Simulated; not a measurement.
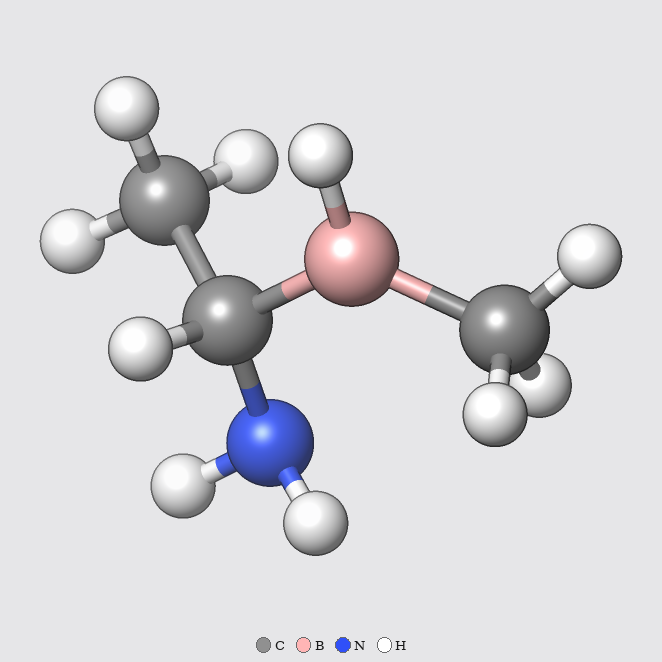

Ball-and-stick drawing of a structure.

The computed structure is the end point of a PBE0-D4/def2-TZVP optimisation. No frequency run is at hand to confirm it as a minimum.

What does the picture show?

Formula C3H10BN. As SMILES it reads `CB[C@@H](C)N`. It has no ring. Among its groups: primary amine, B–H bond. This geometry has C1 symmetry. Coordination: 3 C tetrahedral; 1 B trigonal planar; 1 N trigonal pyramidal.

The parts below concern this one geometry. Atoms keep their numbers from picture to picture.

## Levels of theory compared

No frequency run is at hand to confirm it as a minimum. Program: an electronic-structure code.

Tabulate HOMO–LUMO gap (eV), HOMO energy (eV) at these levels: B3LYP-D4/def2-TZVPP; PBE-D4/def2-TZVPP; PBE0-D4/def2-TZVPP; r2SCAN-D4/def2-TZVPP; ωB97M-V/def2-TZVPP; ωB97X-V/def2-TZVPP.

```
               level  HOMO–LUMO gap (eV)  HOMO energy (eV)
 B3LYP-D4/def2-TZVPP                5.55             −6.51
   PBE-D4/def2-TZVPP                3.56             −5.29
  PBE0-D4/def2-TZVPP                6.01             −6.73
r2SCAN-D4/def2-TZVPP                4.24             −5.57
  ωB97M-V/def2-TZVPP               10.32             −9.14
  ωB97X-V/def2-TZVPP               10.67             −9.22
```

## Dipole moment

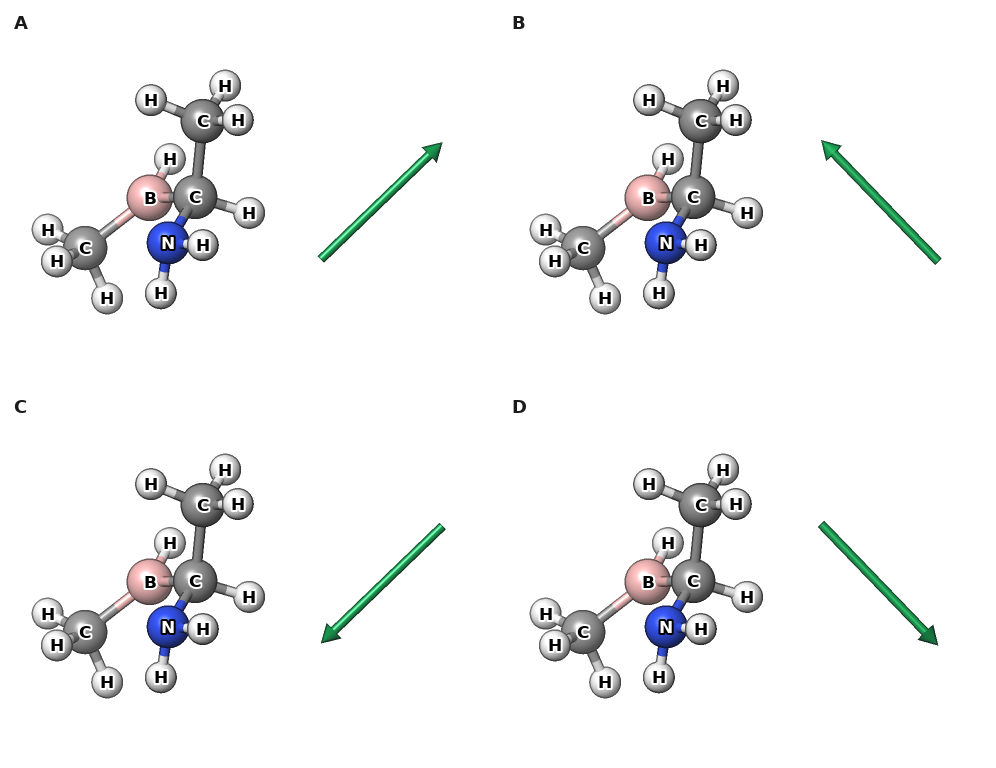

The same molecule four times, each with an arrow. No frequency run is at hand to confirm it as a minimum. Properties computed with RKS PBE-D4/def2-TZVPP.

Which arrow points along the dipole moment, from the negative to the positive end?

Answer. D. The dipole moment is 1.24 D.

## Charges

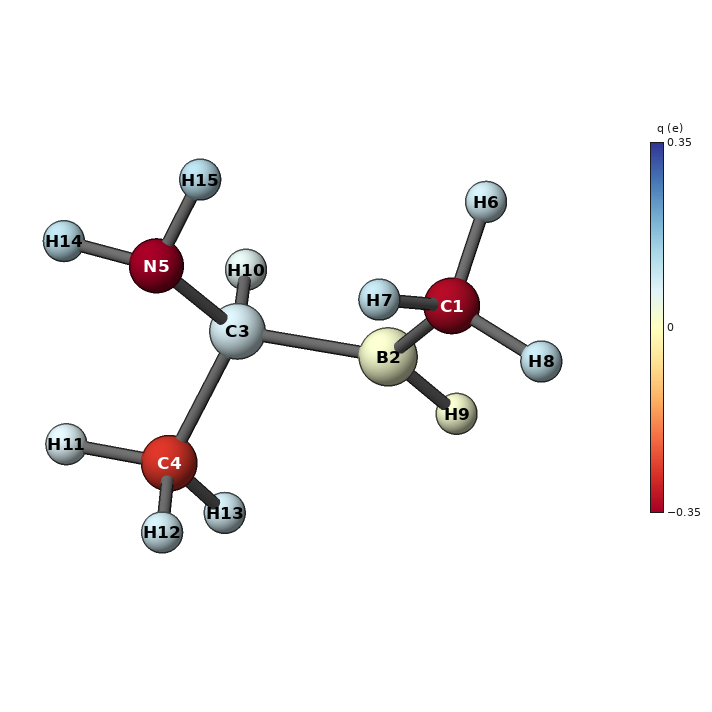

Atoms are coloured by their Mulliken charges. No frequency run is at hand to confirm it as a minimum. Properties computed with RKS B3LYP-D4/def2-TZVPP.

Which atom carries the highest charge (most positive or least negative)?

Answer. H15 (0.12 e).

And the lowest?

Answer. N5 (−0.35 e).

Give the Mulliken charges atom by atom.

| atom | value (e) |
| --- | --- |
| C1 | −0.33 |
| B2 | 0.02 |
| C3 | 0.08 |
| C4 | −0.27 |
| N5 | −0.35 |
| H6 | 0.09 |
| H7 | 0.11 |
| H8 | 0.10 |
| H9 | 0.02 |
| H10 | 0.06 |
| H11 | 0.07 |
| H12 | 0.09 |
| H13 | 0.09 |
| H14 | 0.11 |
| H15 | 0.12 |

Mulliken values depend strongly on the basis set and can even reverse the polarity of a bond.

Wall-clock times with 15 atoms in the input: PBE-D4/def2-TZVPP single point, 3 s; PBE0-D4/def2-TZVPP single point, 3.4 s; B3LYP-D4/def2-TZVPP single point, 6 s; r2SCAN-D4/def2-TZVPP single point, 6 s; wB97X-V/def2-TZVPP single point, 9.5 s; wB97M-V/def2-TZVPP single point, 14 s; PBE0-D4/def2-TZVP relaxation, 53 s. They ran on 4 threads of Arm Neoverse V1. Launch command: `dft run in.yaml --threads 4 --pin off --events-out ev --progress --plain --max-ram 10444MiB`. Each time covers all that its run computed. The hosts were shared, and the program was a development build.
